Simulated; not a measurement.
System: the hassium ion Hs⁺, configuration [Rn] 5f14 6d5 7s2 (high spin). Computed with the in-house radial solver: non-relativistic Kohn-Sham, LDA (Slater exchange, Perdew-Wang correlation), spin-polarised, spherical densities, point nucleus.

```
Z 108
configuration [Rn] 5f14 6d5 7s2
relativity non-relativistic
functional lda,pw
spin polarised
nucleus point
```

Launched within a batch that task.json describes:
```bash
python run_ks.py task.json out
```

Wanted: the screened charge −r V(r) of the Kohn-Sham potential of spin up.

Close to the nucleus it reaches 108, near the nuclear charge 108. It falls through 54.5, midway between the nuclear and the ionic charge, at r = 0.14 bohr, and stands at 1.06 at the end of the plot (r = 11 bohr); the net charge is +1. The exact potential would level off one unit above the net charge.

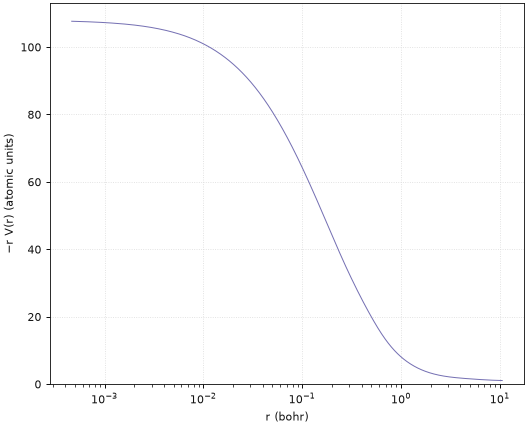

Cost: the run behind this took 0.33 s (wall time) on one thread of Arm Neoverse V2. The host was shared, so the time is rough.
